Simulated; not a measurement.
Single-point calculation of WSe (part 1 of 2)

WSe (4 atoms in the cell), computed with DFT PBE+U, scalar-relativistic, plane waves, PAW, Ueff = 6 eV on W d.

The structure was built on a prototype by a generator; it need not be a known phase. The run did not end well. It belongs to a series of runs on one base structure; here: large parallel starting moments.

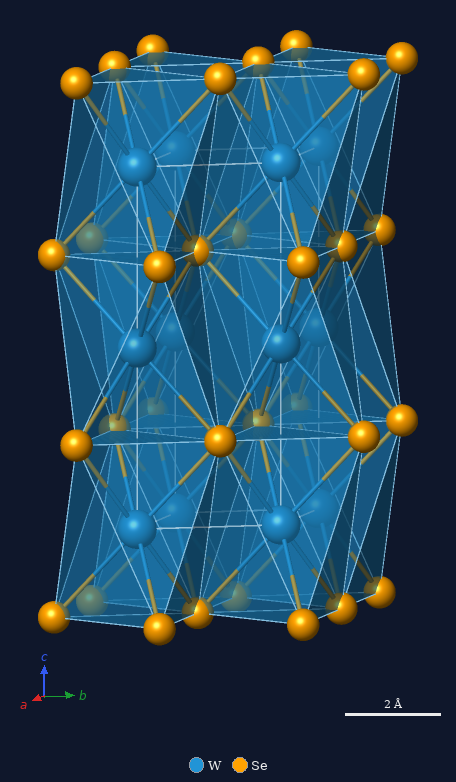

*The structure as given in the input (polyhedral view of the cell of the calculation, seen slightly off an axis; polyhedra are completed across the faces of the cell).*

## What the run reported

| quantity | value |
| --- | --- |
| outcome | stopped at the time limit |
| space group (tolerance 0.01 Å) | P6₃/mmc (194) |
| electrons treated | 60 |
| free energy | −31692.2772 eV |
| Fermi energy | 19.081 eV |
| net moment of the cell | 3.76 μB |
| integrated absolute moment | 3.83 μB |
| pressure | 20.05 GPa |
| largest force (length of the vector) | under 0.001 eV/Å |
| hardware | 1 thread of Arm Neoverse V2, 24 GiB of memory available, shared host |
| wall time | 11 min |
| peak memory | 1.8 GiB |

## What went wrong

The run was cut off by its time limit, so the output is incomplete. The electronic state found may not be the lowest one. Notes on the run: the search outside the symmetry group is no proof of a minimum.

## The input
```yaml
crystal:
  lattice:
    - [3.1462601996, 0.0, 0.0]
    - [-1.5731300998, 2.7247412598, 0.0]
    - [0.0, 0.0, 7.7092916346]
  atoms:
    - { symbol: W, position: [0.0, 0.0, 0.0], spin: 2.5 }
    - { symbol: W, position: [0.0, 0.0, 0.5], spin: 2.5 }
    - { symbol: Se, position: [0.3333333333, 0.6666666667, 0.25] }
    - { symbol: Se, position: [0.6666666667, 0.3333333333, 0.75] }
basis:
  ecutwfc: 420
kpoints:
  mp_grid: { grid: [18, 18, 6] }
hamiltonian:
  xc: pbe
  hubbard: { sites: [{ species: W, l: d, u_eff: 6.0 }] }
scf:
  occupations: { method: gaussian, width: 0.05 }
output:
  forces: true
  stress: true
  eigenvalues: true
  populations: true
magnetization:
  spin_polarized: true
```

Command:
```bash
dft run input.yaml --threads 1 --pin off --max-ram 2560MiB --backend cpu --events-out ev --progress --plain --runs-dir out
```

## What the program printed
```
W: projections on atomic orbitals take those of the free atom [Kr 4d10 4f14] 5s2 5p6 5d4 6s2, of charge +0.00 (hamiltonian.pseudopotentials.projection_atoms); the dataset's partial waves leave at most 6.5e-5 of an orbital's norm unspanned inside its sphere
Se: projections on atomic orbitals take those of the free atom [Ar] 3d10 4s2 4p4, of charge +0.00 (hamiltonian.pseudopotentials.projection_atoms); the dataset's partial waves leave at most 2.3e-6 of an orbital's norm unspanned inside its sphere
Engine: dft, aarch64-unknown-linux-gnu
Pseudopotentials: kind: paw
Pseudopotential: W, paw, valence charge 14, recommended cutoff 420 eV (normal), W.paw
Pseudopotential: Se, paw, valence charge 16, recommended cutoff 420 eV (normal), Se.paw
Functional definition: PBE
  parameter kappa = 0.804
  parameter beta = 0.06672455060314922
  exchange = pbe_x(kappa = kappa, mu = beta*pi^2/3)
  correlation = pbe_c(beta = beta)
Crystal: 4 atoms, lattice volume = 66.090 Å³
Basis set: ecut = 420 eV, 1261 PW (Γ), exchange–correlation on 48×48×108 points (8 copies of the dense FFT grid, shifted against one another)
Bands: 39, of which v1, the nominal top of the filled ones, is band 30 counted from 1 (29 counted from 0)
Symmetry: 24 space group operations
Space group: P63/mmc (ITA 194), of the structure as read, at distance tolerance 4.0e-5 Å
Magnetic group: BNS 194.263 (UNI 1493), of the structure as read, at distance tolerance 4.0e-5 Å
k-points: 148 of 1944
Non-local potential: W, projectors of the file, l = 0: 3, l = 1: 2, l = 2: 2, l = 3: 1
Non-local potential: Se, projectors of the file, l = 0: 2, l = 1: 2, l = 2: 3, l = 3: 1
PAW form: soft (Blöchl's): semilocal exchange-correlation on the pseudo side does not see the compensation charge
PAW one-centre angular grid: W, 590 points (default); XC on 64 Gauss nodes
PAW one-centre angular grid: Se, 590 points (default); XC on 64 Gauss nodes
Initial density: superposition of atomic densities (chi_scale 0.1, normalization cell)
Starting moments: Σ|m| = 5 μB on 2 of 4 sites
Initial wavefunctions: pseudopotential atomic-orbital guess
Functional: x = pbe(κ = 0.804, μ = 0.2195149727645171), c = pbe(β = 0.06672455060314922)
iter 1 solved again at ethr=4.55e-4 eV; its pass at ethr=3.10e-3 eV (dr2=2.73e-1 eV) is discarded
SCF iter   1: F=—  HF=-31690.430884 eV  |F-HF|=—  |Δ(HF+E_count)|=         —  Δρ=4.62e-2 (↑4.62e-2 ↓4.52e-2)  dr2=2.74e-1  dr2_m=1.19e0  M=4.345 μB ∫|m|=4.946 μB  β_m=0.30  ethr=4.55e-4  ⟨swp⟩=1.1  Hψ=59526  notcnv=0
preconditioner: auto → Kerker (q_TF=auto, 2.685 Å⁻¹)  [metal: Δε(μ)=0.001 eV  Ē_g=9.667 eV  σ=0.050 eV  W_gap=0.01  n_scr=24 (ndim 8)  ℏωp=22.4 eV  f_vac=0.000  D(μ)=2.52/eV (n_scr^D=24)]
spin=Collinear: Kerker preconditioning applied to the charge; magnetization (m = ρ↑ − ρ↓) channel mixes plain (no charge-response kernel on spin).
SCF iter   2: F=—  HF=-31691.106760 eV  |F-HF|=—  |Δ(HF+E_count)|=   6.76e-1  Δρ=3.32e-2 (↑3.25e-2 ↓3.32e-2)  dr2=1.59e-1  dr2_m=6.10e-1  M=4.289 μB ∫|m|=4.997 μB  β_m=0.30  ethr=4.55e-4  ⟨swp⟩=2.3  Hψ=15978  notcnv=0
SCF iter   3: F=—  HF=-31691.513120 eV  |F-HF|=—  |Δ(HF+E_count)|=   4.06e-1  Δρ=2.41e-2 (↑2.28e-2 ↓2.41e-2)  dr2=1.09e-1  dr2_m=3.11e-1  M=4.277 μB ∫|m|=5.052 μB  β_m=0.30  ethr=2.66e-4  ⟨swp⟩=2.2  Hψ=16412  notcnv=0  defer=357
SCF iter   4: F=—  HF=-31691.732438 eV  |F-HF|=—  |Δ(HF+E_count)|=   2.19e-1  Δρ=1.66e-2 (↑1.66e-2 ↓1.63e-2)  dr2=3.75e-3  dr2_m=1.63e-1  M=4.288 μB ∫|m|=5.073 μB  β_m=0.30  ethr=1.82e-4  ⟨swp⟩=2.1  Hψ=17109  notcnv=0  defer=548
SCF iter   5: F=—  HF=-31691.864930 eV  |F-HF|=—  |Δ(HF+E_count)|=   1.32e-1  Δρ=1.21e-2 (↑1.21e-2 ↓1.18e-2)  dr2=4.63e-3  dr2_m=8.55e-2  M=4.269 μB ∫|m|=5.090 μB  β_m=1.00  ethr=6.25e-6  ⟨swp⟩=2.1  Hψ=20677  notcnv=0  defer=596
SCF iter   6: F=—  HF=-31691.975178 eV  |F-HF|=—  |Δ(HF+E_count)|=   1.10e-1  Δρ=1.78e-3 (↑1.78e-3 ↓1.39e-3)  dr2=8.98e-4  dr2_m=1.21e-3  M=4.288 μB ∫|m|=5.181 μB  β_m=1.00  ethr=6.25e-6  ⟨swp⟩=2.4  Hψ=23146  notcnv=0  defer=600
SCF iter   7: F=—  HF=-31692.013327 eV  |F-HF|=—  |Δ(HF+E_count)|=   3.81e-2  Δρ=1.46e-3 (↑1.46e-3 ↓3.50e-4)  dr2=9.76e-4  dr2_m=2.52e-4  M=4.288 μB ∫|m|=5.201 μB  β_m=1.00  ethr=1.50e-6  ⟨swp⟩=2.0  Hψ=18706  notcnv=0  defer=585
SCF iter   8: F=—  HF=-31692.040167 eV  |F-HF|=—  |Δ(HF+E_count)|=   2.68e-2  Δρ=1.82e-3 (↑1.82e-3 ↓7.14e-4)  dr2=2.62e-3  dr2_m=2.23e-4  M=4.281 μB ∫|m|=5.194 μB  β_m=0.30  ethr=1.50e-6  ⟨swp⟩=2.4  Hψ=17001  notcnv=0  defer=581
Mixer restart at iter 8: flushing history
spin-set hold released at iteration 8 (site moments contracting): the magnetisation degrees of freedom join the quasi-Newton model from the next iteration; the mixer history was flushed
SCF iter   9: F=—  HF=-31692.060050 eV  |F-HF|=—  |Δ(HF+E_count)|=   1.99e-2  Δρ=2.23e-3 (↑2.23e-3 ↓7.59e-4)  dr2=3.06e-3  dr2_m=4.40e-4  M=4.275 μB ∫|m|=5.180 μB  β_m=0.41  ethr=1.50e-6  ⟨swp⟩=1.8  Hψ=12955  notcnv=0  defer=579
SCF iter  10: F=—  HF=-31692.110460 eV  |F-HF|=—  |Δ(HF+E_count)|=   5.04e-2  Δρ=3.15e-3 (↑3.15e-3 ↓6.26e-4)  dr2=2.78e-3  dr2_m=1.35e-3  M=4.251 μB ∫|m|=5.096 μB  β_m=0.82  ethr=1.50e-6  ⟨swp⟩=2.4  Hψ=21059  notcnv=0  defer=575
SCF iter  11: F=—  HF=-31692.145685 eV  |F-HF|=—  |Δ(HF+E_count)|=   3.52e-2  Δρ=3.10e-3 (↑3.10e-3 ↓5.99e-4)  dr2=4.07e-3  dr2_m=1.58e-3  M=4.203 μB ∫|m|=4.959 μB  β_m=0.83  ethr=1.50e-6  ⟨swp⟩=2.1  Hψ=22299  notcnv=0  defer=561
SCF iter  12: F=—  HF=-31692.175793 eV  |F-HF|=—  |Δ(HF+E_count)|=   3.01e-2  Δρ=2.25e-3 (↑2.25e-3 ↓8.58e-4)  dr2=1.10e-3  dr2_m=1.04e-3  M=4.084 μB ∫|m|=4.694 μB  β_m=0.21  ethr=1.50e-6  ⟨swp⟩=2.9  Hψ=24036  notcnv=0  defer=565
SCF iter  13: F=—  HF=-31692.192925 eV  |F-HF|=—  |Δ(HF+E_count)|=   1.71e-2  Δρ=2.62e-3 (↑2.62e-3 ↓1.43e-3)  dr2=1.32e-3  dr2_m=1.76e-3  M=4.011 μB ∫|m|=4.557 μB  β_m=0.74  ethr=1.50e-6  ⟨swp⟩=2.3  Hψ=21296  notcnv=0  defer=561
SCF iter  14: F=—  HF=-31692.256845 eV  |F-HF|=—  |Δ(HF+E_count)|=   6.39e-2  Δρ=1.96e-3 (↑1.96e-3 ↓8.68e-4)  dr2=1.08e-3  dr2_m=1.09e-3  M=3.867 μB ∫|m|=4.124 μB  β_m=0.98  ethr=1.50e-6  ⟨swp⟩=3.1  Hψ=25347  notcnv=0  defer=567
SCF iter  15: F=—  HF=-31692.260822 eV  |F-HF|=—  |Δ(HF+E_count)|=   3.98e-3  Δρ=2.84e-3 (↑2.84e-3 ↓9.46e-4)  dr2=2.58e-3  dr2_m=1.12e-3  M=3.784 μB ∫|m|=3.820 μB  β_m=0.75  ethr=1.50e-6  ⟨swp⟩=3.1  Hψ=26517  notcnv=0  defer=623
SCF iter  16: F=—  HF=-31692.270386 eV  |F-HF|=—  |Δ(HF+E_count)|=   9.56e-3  Δρ=1.16e-3 (↑1.16e-3 ↓3.74e-4)  dr2=4.73e-4  dr2_m=3.24e-4  M=3.822 μB ∫|m|=3.967 μB  β_m=0.93  ethr=1.50e-6  ⟨swp⟩=2.9  Hψ=24406  notcnv=0  defer=642
SCF iter  17: F=—  HF=-31692.268305 eV  |F-HF|=—  |Δ(HF+E_count)|=   2.08e-3  Δρ=1.13e-3 (↑1.13e-3 ↓3.32e-4)  dr2=3.01e-4  dr2_m=2.75e-4  M=3.831 μB ∫|m|=3.998 μB  β_m=0.96  ethr=7.88e-7  ⟨swp⟩=2.1  Hψ=14555  notcnv=0  defer=630
SCF iter  18: F=—  HF=-31692.261578 eV  |F-HF|=—  |Δ(HF+E_count)|=   6.73e-3  Δρ=1.56e-3 (↑1.56e-3 ↓5.37e-4)  dr2=5.46e-4  dr2_m=4.90e-4  M=3.848 μB ∫|m|=4.070 μB  β_m=0.98  ethr=5.01e-7  ⟨swp⟩=2.6  Hψ=20297  notcnv=0  defer=630
SCF iter  19: F=—  HF=-31692.254028 eV  |F-HF|=—  |Δ(HF+E_count)|=   7.55e-3  Δρ=2.09e-3 (↑2.09e-3 ↓7.25e-4)  dr2=1.06e-3  dr2_m=8.12e-4  M=3.852 μB ∫|m|=4.123 μB  β_m=0.94  ethr=5.01e-7  ⟨swp⟩=2.4  Hψ=20200  notcnv=0  defer=626
SCF iter  20: F=—  HF=-31692.266358 eV  |F-HF|=—  |Δ(HF+E_count)|=   1.23e-2  Δρ=1.33e-3 (↑1.33e-3 ↓3.17e-4)  dr2=5.60e-4  dr2_m=2.87e-4  M=3.824 μB ∫|m|=4.013 μB  β_m=0.87  ethr=5.01e-7  ⟨swp⟩=2.8  Hψ=22144  notcnv=0  defer=623
SCF iter  21: F=—  HF=-31692.273301 eV  |F-HF|=—  |Δ(HF+E_count)|=   6.94e-3  Δρ=9.94e-4 (↑9.94e-4 ↓2.68e-4)  dr2=3.44e-4  dr2_m=1.72e-4  M=3.786 μB ∫|m|=3.915 μB  β_m=0.94  ethr=5.01e-7  ⟨swp⟩=2.3  Hψ=22122  notcnv=0  defer=619
SCF iter  22: F=—  HF=-31692.276918 eV  |F-HF|=—  |Δ(HF+E_count)|=   3.62e-3  Δρ=3.03e-4 (↑3.03e-4 ↓1.37e-4)  dr2=3.07e-5  dr2_m=2.05e-5  M=3.768 μB ∫|m|=3.854 μB  β_m=0.97  ethr=5.01e-7  ⟨swp⟩=2.6  Hψ=20729  notcnv=0  defer=625
SCF iter  23: F=—  HF=-31692.277185 eV  |F-HF|=—  |Δ(HF+E_count)|=   2.67e-4  Δρ=4.18e-5 (↑2.47e-5 ↓4.18e-5)  dr2=1.14e-6  dr2_m=5.40e-7  M=3.764 μB ∫|m|=3.838 μB  β_m=0.98  ethr=5.12e-8  ⟨swp⟩=2.6  Hψ=20574  notcnv=0  defer=624
SCF iter  24: F=—  HF=-31692.277163 eV  |F-HF|=—  |Δ(HF+E_count)|=   2.19e-5  Δρ=9.73e-5 (↑9.73e-5 ↓4.35e-5)  dr2=2.81e-6  dr2_m=2.19e-6  M=3.763 μB ∫|m|=3.841 μB  β_m=0.98  ethr=1.91e-9  ⟨swp⟩=2.9  Hψ=21412  notcnv=0  defer=624
SCF iter  25: F=—  HF=-31692.277189 eV  |F-HF|=—  |Δ(HF+E_count)|=   2.61e-5  Δρ=2.55e-5 (↑2.55e-5 ↓9.73e-6)  dr2=2.49e-7  dr2_m=1.25e-7  M=3.761 μB ∫|m|=3.834 μB  β_m=0.98  ethr=1.91e-9  ⟨swp⟩=3.0  Hψ=22215  notcnv=0  defer=624
iter 26 did not close the SCF: its close was put off for a magnetic moment that had not settled (scf_convergence_deferred on its scf_iter line)
SCF iter  26: F=-31692.277191 eV  HF=-31692.277191 eV  |F-HF|=1.89e-8  |Δ(HF+E_count)|=   1.73e-6  Δρ=4.86e-6 (↑4.86e-6 ↓2.45e-6)  dr2=1.32e-8  dr2_m=5.01e-9  M=3.761 μB ∫|m|=3.835 μB  β_m=0.98  ethr=1.67e-10  ⟨swp⟩=7.9  Hψ=50594  notcnv=0
iter 27 did not close the SCF: its close was put off for a magnetic moment that had not settled (scf_convergence_deferred on its scf_iter line)
SCF iter  27: F=-31692.277191 eV  HF=-31692.277191 eV  |F-HF|=7.28e-8  |Δ(HF+E_count)|=   8.08e-8  Δρ=7.17e-6 (↑7.17e-6 ↓2.36e-6)  dr2=1.48e-8  dr2_m=9.81e-9  M=3.761 μB ∫|m|=3.836 μB  β_m=0.99  ethr=2.20e-11  ⟨swp⟩=1.7  Hψ=34682  notcnv=0
SCF iter  28: F=-31692.277191 eV  HF=-31692.277191 eV  |F-HF|=1.91e-8  |Δ(HF+E_count)|=   1.05e-7  Δρ=3.59e-6 (↑3.59e-6 ↓1.43e-6)  dr2=3.51e-9  dr2_m=2.76e-9  M=3.761 μB ∫|m|=3.835 μB  ethr=2.20e-11  ⟨swp⟩=1.9  Hψ=36560  notcnv=0
SCF 1 converged in 28 iterations: F = -31692.277191 eV  dr2 = 3.51e-9
  greatest PAW one-centre occupation: 1.000 electrons in one spin orbital (limit 2), on the Se atom at site 3 (counted from 0), in its partial waves of l = 2
Symmetry: 8 space group operations
k-points: 364 of 1944
Initial density: read from a saved state, or passed on in memory by an earlier SCF of this step, an earlier step, the calling program or the single point that the run made first
Starting moments: Σ|m| = 5 μB on 2 of 4 sites; this step starts from the density that it was given
```
